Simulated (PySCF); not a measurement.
**As2 (SMILES [As]#[As]): CISD/STO-3G**

What is the energy change on altering one bond length of As2 at CISD/STO-3G? 

The calculation is run with PySCF 2.14.0.

8 further runs of the same task are left out: 2 that didn't finish, 6 set aside as unsound or not needed.

## 1. The structure to begin with

The species is As2 (2 atoms), meant as a singlet with charge 0. As SMILES, `[As]#[As]`. Geometry: relaxed at PBE0-D4/def2-TZVP.

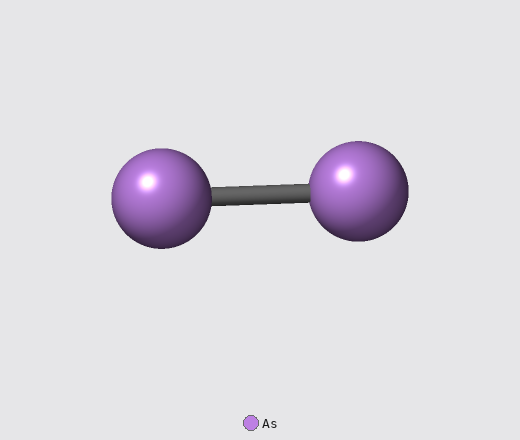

The structure, seen from a chosen angle (arsenic purple).

## 2. The energy at CISD/STO-3G

run.py reads:

```python
# As2
from pyscf import gto, scf, ci

mol = gto.M(
    atom='''
As   0.000000   0.000000   0.002480
As   0.000000   0.000000   2.091490
''',
    spin=0,
    max_memory=1860,
    charge=0,
    verbose=3,
    basis='sto-3g',
)

hf = scf.RHF(mol)
hf.conv_tol = 1e-10
hf.kernel()
if not hf.converged:
    hf = hf.newton().run(hf.mo_coeff, hf.mo_occ)

cisd = ci.CISD(hf, frozen=18)
cisd.kernel()
e_tot = cisd.e_tot
print('E = %.10f Eh' % e_tot)
```

Started as:

```sh
OMP_NUM_THREADS=1 python run.py
```

The program printed:

```text
converged SCF energy = -4418.55157538315
E(RCISD) = -4418.662100789704  E_corr = -0.110525406552727
E = -4418.6621007897 Eh
```

It took 0.72 s on 1 thread of Arm Neoverse V2, shared host; peak memory 0.11 GiB.

## 3. The distorted shape at the same level

job.py reads:

```python
from pyscf import gto, ci

system = gto.Mole()
system.atom = '''
As     0.000000     0.000000    -0.784822
As     0.000000     0.000000     3.952343
'''
system.unit = 'bohr'
system.basis = 'sto-3g'
system.max_memory = 1860
system.verbose = 3
system.build()

calc0 = system.RHF()
calc0.conv_tol = 1e-10
calc0.kernel()
if not calc0.converged:
    calc0 = calc0.newton().run(calc0.mo_coeff, calc0.mo_occ)

cisd = ci.CISD(calc0, frozen=18)
cisd.kernel()
e_final = cisd.e_tot
print('E(%s) = %.9f' % ('CISD', e_final))
```

Started as:

```sh
OMP_NUM_THREADS=1 python job.py
```

The program printed:

```text
converged SCF energy = -4418.42495023516
E(RCISD) = -4418.585795528592  E_corr = -0.160845293433961
E(CISD) = -4418.585795529
```

Wall time 0.76 s (1 thread of Arm Neoverse V2, shared host); peak memory 0.12 GiB.

## 4. Summary of results

At CISD/STO-3G, 18 core orbitals frozen:

| quantity | value |
| --- | --- |
| first shape: total energy | -4418.66210 Eh |
| first shape: dipole moment (Hartree–Fock density) | 0.00 D |
| first shape: HOMO energy (Hartree–Fock orbitals) | -6.20 eV |
| first shape: LUMO energy (Hartree–Fock orbitals) | 4.47 eV |
| first shape: HOMO–LUMO gap (Hartree–Fock orbitals) | 10.67 eV |
| first shape: correlation energy (18 core orbitals frozen) | -110.5 mEh |
| distorted shape: total energy | -4418.58580 Eh |
| distorted shape: dipole moment (Hartree–Fock density) | 0.00 D |
| distorted shape: HOMO energy (Hartree–Fock orbitals) | -4.39 eV |
| distorted shape: LUMO energy (Hartree–Fock orbitals) | 3.33 eV |
| distorted shape: HOMO–LUMO gap (Hartree–Fock orbitals) | 7.73 eV |
| distorted shape: correlation energy (18 core orbitals frozen) | -160.8 mEh |
| energy change with the As1–As2 bond stretched from 2.089 to 2.507 Å | 2.076 eV |

What this shows: With the As1–As2 bond stretched from 2.089 to 2.507 Å the energy rises by 2.08 eV (200 kJ/mol). The first shape isn't relaxed at this level, so the change isn't measured from a minimum. The minimal basis adds a large error of its own.
